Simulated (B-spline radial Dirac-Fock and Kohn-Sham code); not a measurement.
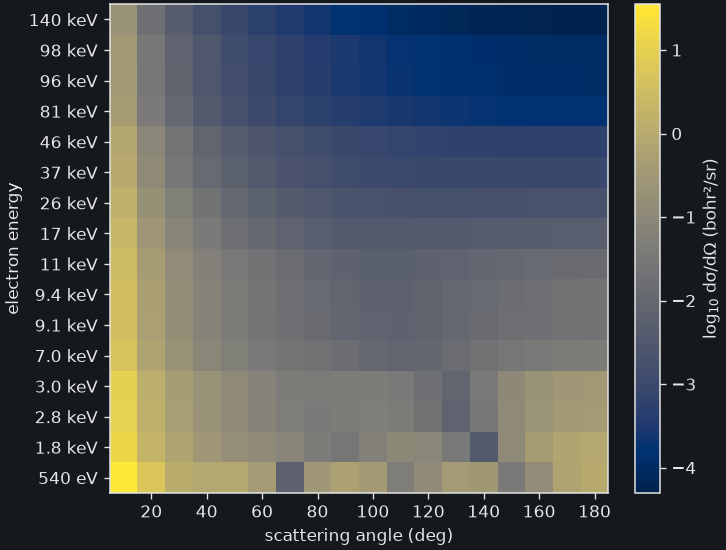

Fig. 1. A map of the differential cross section for elastic electron scattering over angle and energy (one row an energy, not to scale). Species: atomic Rn. The calculation used Dirac partial waves in the static Dirac–Fock field with Furness–McCarthy exchange, no polarisation or absorption (a radial B-spline solver).

What can be read from it?

The deepest dip lies at 1.82 keV and 140° (0.0034 bohr²/sr). Marked minima (at least 40 % below the values at larger angles) show at 540 eV (70°, 110° and 150°); 1.8 keV (90° and 140°); 2.8 keV (80° and 130°); 7.0 keV (110°); 11 keV (110°); above that any minima are shallower. At 90° the cross section goes from 0.57 bohr²/sr at 540 eV to 1.7 × 10⁻⁴ at 140 keV.
